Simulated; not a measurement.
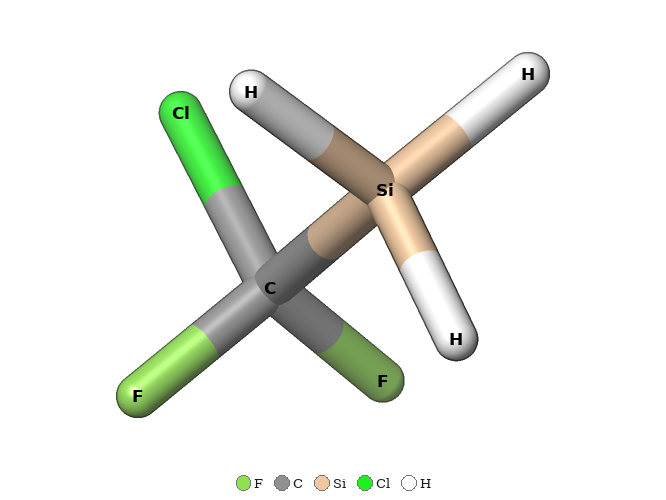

Computed geometry: PBE-D4/def2-SVP optimisation. No frequency run is at hand to confirm it as a minimum. Properties computed with RKS PBE-D4/def2-SVP.

Predict the main results.

The species is CH3ClF2Si (`FC(F)([SiH3])Cl`).
- dipole moment: 1.60 D
- dispersion correction: −17.3 kJ/mol

The run behind this (8 atoms in its input) took 7.5 s on 4 threads of Arm Neoverse V1. The host was shared, so the time is rough. The program was a development build.
